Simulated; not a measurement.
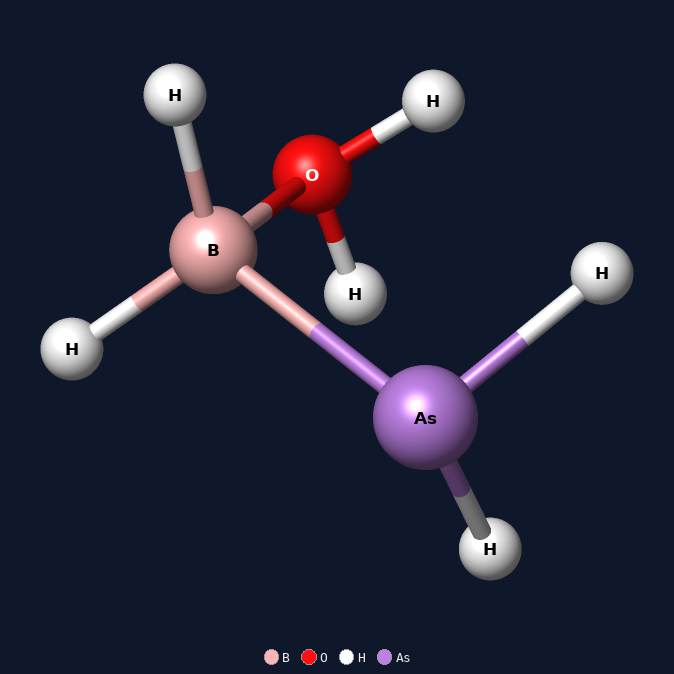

Harmonic vibrations computed with RKS PBE0-D4/def2-TZVP at a stationary point of the same level.

Q: How many imaginary frequencies does it have?

A: A minimum: no imaginary frequency, and the lowest mode lies at 119 cm⁻¹.

Q: How many vibrational modes are there, and where do they lie?

A: 21 modes: 119, 211, 224, 467, 498, 553, 622, 687, 759, 866, 988, 1054, 1084, 1153, 1644, 2150, 2158, 2536, 2607, 3758, 3841 cm⁻¹.

The PBE0-D4/def2-TZVP vibrational analysis behind this (9 atoms in its input) took 80 s (wall time) on 4 threads of Arm Neoverse V1. The host was shared, and the program was a development build.
